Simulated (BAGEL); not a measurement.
# PBE0/def2-SVP (density fitting with qzvpp-jkfit) run of ScH2O2F (SMILES [OH][Sc]([OH])[F])

Aim: the energy change on altering one bond length of ScH2O2F at PBE0/def2-SVP (density fitting with qzvpp-jkfit), from 2 runs. 

Program for the calculation: BAGEL 1.2.2.

2 further runs of the same task are left out: 2 set aside as unsound or not needed.

### Step 1. The molecule

The species is ScH2O2F (6 atoms), meant as a singlet with charge 0. SMILES: `[OH][Sc]([OH])[F]`. The shape is that of a PBE0-D4/def2-TZVP optimisation. This is one conformer, not always the lowest.

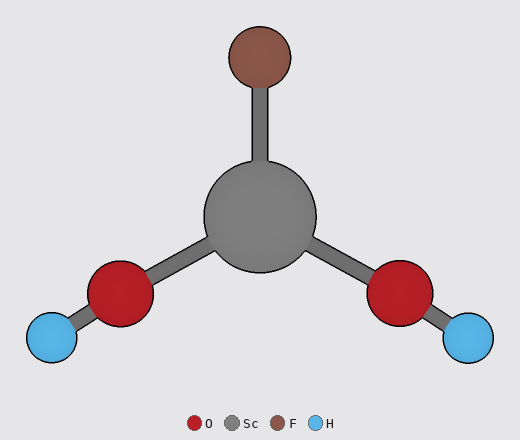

Viewed from a chosen angle; oxygen red, scandium grey, fluorine brown, hydrogen blue.

### Step 2. A single-point energy at PBE0/def2-SVP (density fitting with qzvpp-jkfit)

The input, dft.json:

```json
{ "bagel" : [

{
  "title" : "molecule",
  "basis" : "svp",
  "df_basis" : "qzvpp-jkfit",
  "angstrom" : true,
  "geometry" : [
    { "atom" : "O", "xyz" : [      -0.518900,       1.317400,      -0.905600 ] },
    { "atom" : "Sc", "xyz" : [      -0.146300,      -0.379300,      -0.237400 ] },
    { "atom" : "O", "xyz" : [       0.825600,      -0.643100,       1.328000 ] },
    { "atom" : "F", "xyz" : [      -0.766100,      -1.862800,      -1.164800 ] },
    { "atom" : "H", "xyz" : [      -0.680100,       2.207800,      -1.200900 ] },
    { "atom" : "H", "xyz" : [       1.327900,      -0.704000,       2.134400 ] }
  ]
},

{
  "title" : "ks",
  "xc_func" : "pbe0"
},

{
  "title" : "print",
  "file" : "orbitals.molden",
  "orbitals" : true
}

]}
```

Started as:

```sh
$ BAGEL_NUM_THREADS=1 BAGEL dft.json > dft.out
```

Output:

```text
* using 1 threads per process

  ===============================================================
  ===============================================================

  *** Geometry ***

  { "atom" : "O", "xyz" : [     -0.980579,      2.489525,     -1.711336 ] },
  { "atom" : "Sc", "xyz" : [     -0.276467,     -0.716773,     -0.448621 ] },
  { "atom" : "O", "xyz" : [      1.560158,     -1.215283,      2.509556 ] },
  { "atom" : "F", "xyz" : [     -1.447719,     -3.520182,     -2.201153 ] },
  { "atom" : "H", "xyz" : [     -1.285203,      4.172137,     -2.269372 ] },
  { "atom" : "H", "xyz" : [      2.509367,     -1.330367,      4.033431 ] },

  Number of auxiliary basis functions:      531

  Since a DF basis is specified, we compute 2- and 3-index integrals:
    o Being stored without compression. Storage requirement is 0.029 GB

  Number of basis functions:       83
  Number of electrons      :       48

    * METHOD: MOLECULE                             0.29

  *** Kohn-Sham DFT ***

    * Removing 9117 points whose weight is below 1.00e-10
    * Grid points: 80319

  === Nuclear Repulsion ===
   204.9238368722

       - DIIS with orbital gradients will be used.

  === KS iteration (pbe0 / svp) ===
      0       -969.58497870          0.11261473           0.30
      1       -914.38176411          0.19002251           0.28
      2       -937.25074455          0.15177762           0.28
      3       -989.80828241          0.11674008           0.28
      4      -1003.43317422          0.09142660           0.28
      5      -1006.78261839          0.10243521           0.28
      6      -1011.50119649          0.01690832           0.28
      7      -1011.33514218          0.02770000           0.28
      8      -1011.65568000          0.00531436           0.28
      9      -1011.67048235          0.00142645           0.28
     10      -1011.67138516          0.00026134           0.28
     11      -1011.67141557          0.00005741           0.28
     12      -1011.67141711          0.00001240           0.28
     13      -1011.67141716          0.00000715           0.28
     14      -1011.67141719          0.00000100           0.28
     15      -1011.67141719          0.00000046           0.28
     16      -1011.67141719          0.00000012           0.28
     17      -1011.67141719          0.00000010           0.28
     18      -1011.67141719          0.00000004           0.28
     19      -1011.67141719          0.00000001           0.28
     20      -1011.67141719          0.00000001           0.28
    * SCF iteration converged.

    * Permanent dipole moment:
           (   -0.341685,    -0.828879,    -0.511278) a.u.

    * METHOD: KS                                   6.32

    * METHOD: PRINT                                0.02

  ===============================================================
```

It took 6.9 s on 1 thread of Arm Neoverse V1, shared host; peak memory 0.35 GiB.

### Step 3. The distorted shape at the same level

The input, input.json:

```json
{ "bagel" : [

{
  "title" : "molecule",
  "basis" : "svp",
  "df_basis" : "qzvpp-jkfit",
  "angstrom" : true,
  "geometry" : [
    { "atom" : "O", "xyz" : [   -1.121665,    1.390481,   -1.873289 ] },
    { "atom" : "Sc", "xyz" : [   -0.749065,   -0.306219,   -1.205089 ] },
    { "atom" : "O", "xyz" : [    0.222835,   -0.570019,    0.360311 ] },
    { "atom" : "F", "xyz" : [   -1.368865,   -1.789719,   -2.132489 ] },
    { "atom" : "H", "xyz" : [   -1.282865,    2.280881,   -2.168589 ] },
    { "atom" : "H", "xyz" : [    1.327900,   -0.704000,    2.134400 ] }
  ]
},
{ "title" : "ks", "xc_func" : "pbe0" },
{ "title" : "print", "file" : "orbitals.molden", "orbitals" : true }

]}
```

Started as:

```sh
$ BAGEL_NUM_THREADS=1 BAGEL input.json > input.out
```

Output:

```text
* using 1 threads per process

  ===============================================================
  ===============================================================

  *** Geometry ***

  { "atom" : "O", "xyz" : [     -2.119640,      2.627628,     -3.540003 ] },
  { "atom" : "Sc", "xyz" : [     -1.415528,     -0.578670,     -2.277288 ] },
  { "atom" : "O", "xyz" : [      0.421097,     -1.077180,      0.680889 ] },
  { "atom" : "F", "xyz" : [     -2.586780,     -3.382079,     -4.029820 ] },
  { "atom" : "H", "xyz" : [     -2.424264,      4.310240,     -4.098039 ] },
  { "atom" : "H", "xyz" : [      2.509367,     -1.330367,      4.033431 ] },

  Number of auxiliary basis functions:      531

  Since a DF basis is specified, we compute 2- and 3-index integrals:
    o Being stored without compression. Storage requirement is 0.029 GB

  Number of basis functions:       83
  Number of electrons      :       48

    * METHOD: MOLECULE                             0.29

  *** Kohn-Sham DFT ***

    * Removing 8217 points whose weight is below 1.00e-10
    * Grid points: 81219

  === Nuclear Repulsion ===
   200.8808809851

       - DIIS with orbital gradients will be used.

  === KS iteration (pbe0 / svp) ===
      0       -969.97805304          0.11211625           0.30
      1       -920.02023971          0.16807358           0.29
      2       -938.80480345          0.15251654           0.29
      3      -1005.97346882          0.08110480           0.29
      4      -1003.50542836          0.09585180           0.29
      5      -1010.84370146          0.03389115           0.29
      6      -1011.36300582          0.01217072           0.29
      7      -1011.09030085          0.02471979           0.29
      8      -1011.43067977          0.00562748           0.29
      9      -1011.44752749          0.00387683           0.29
     10      -1011.45472360          0.00073667           0.29
     11      -1011.45512154          0.00027662           0.28
     12      -1011.45515975          0.00013395           0.29
     13      -1011.45513632          0.00025692           0.29
     14      -1011.45517006          0.00001506           0.29
     15      -1011.45517025          0.00000577           0.28
     16      -1011.45517028          0.00000203           0.28
     17      -1011.45517029          0.00000130           0.29
     18      -1011.45517029          0.00000113           0.29
     19      -1011.45517030          0.00000081           0.29
     20      -1011.45517030          0.00000052           0.28
     21      -1011.45517030          0.00000019           0.29
     22      -1011.45517030          0.00000020           0.29
     23      -1011.45517030          0.00000006           0.28
     24      -1011.45517030          0.00000005           0.28
     25      -1011.45517030          0.00000002           0.29
     26      -1011.45517030          0.00000001           0.29
     27      -1011.45517030          0.00000001           0.29
    * SCF iteration converged.

    * Permanent dipole moment:
           (   -0.464202,    -0.842679,    -0.706733) a.u.

    * METHOD: KS                                   8.41

    * METHOD: PRINT                                0.02

  ===============================================================
```

It took 9 s on 1 thread of Arm Neoverse V1, shared host; peak memory 0.35 GiB.

### Step 4. Results

At PBE0/def2-SVP (density fitting with qzvpp-jkfit):

| quantity | value |
| --- | --- |
| first shape: total energy | -1011.67142 Eh |
| first shape: dipole moment | 2.62 D |
| first shape: HOMO energy | -8.28 eV |
| first shape: LUMO energy | -1.42 eV |
| first shape: HOMO–LUMO gap | 6.87 eV |
| distorted shape: total energy | -1011.45517 Eh |
| distorted shape: dipole moment | 3.03 D |
| distorted shape: HOMO energy | -8.08 eV |
| distorted shape: LUMO energy | -5.01 eV |
| distorted shape: HOMO–LUMO gap | 3.06 eV |
| energy change with the O3–H6 bond stretched from 0.952 to 2.094 Å | 5.884 eV |

What this shows: One bond (distorted shape) is far stretched, which a spin-restricted single reference describes badly; a broken-symmetry solution may lie lower. With the O3–H6 bond stretched from 0.952 to 2.094 Å the energy rises by 5.88 eV (568 kJ/mol). The first shape isn't relaxed at this level, so the change isn't measured from a minimum. A restricted reference can't describe the breaking bond well at this length.
